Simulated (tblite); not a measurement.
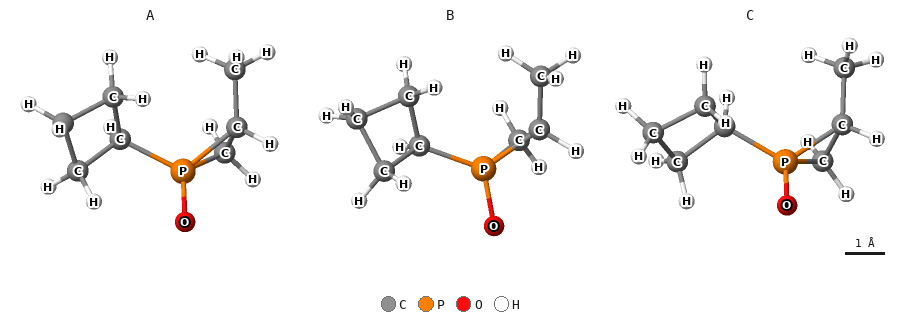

3 geometries from one relaxation of C$_{7}$H$_{13}$OP, in shuffled order. Style: ball-and-stick. Shown at a tilt.

Method: GFN2-xTB geometry optimisation, gas phase (tblite). 

Question: Order the frames from highest to lowest energy.

Answer: B, A, C. They are steps 0, 103, 187, at +0.976 eV, +0.070 eV relative to the last. The largest move after the best rigid fit is that of an H atom, 1.77 Å. By element the largest moves are H 1.77 Å, O 1.29 Å, C 0.96 Å, P 0.46 Å. Some distances before and after: C–P 1.775 → 1.835 Å, O–P 1.529 → 1.469 Å, C–H 1.140 → 1.090 Å, C–C 1.492 → 1.537 Å. Among the angles between lasting bonds that change: C–P–C 125.2° → 114.7°, C–P–O 113.6° → 122.1°, C–P–O 114.5° → 121.9°. Groups turn about C–P by about 75°. The energy falls by 0.976 eV in 187 geometry steps.
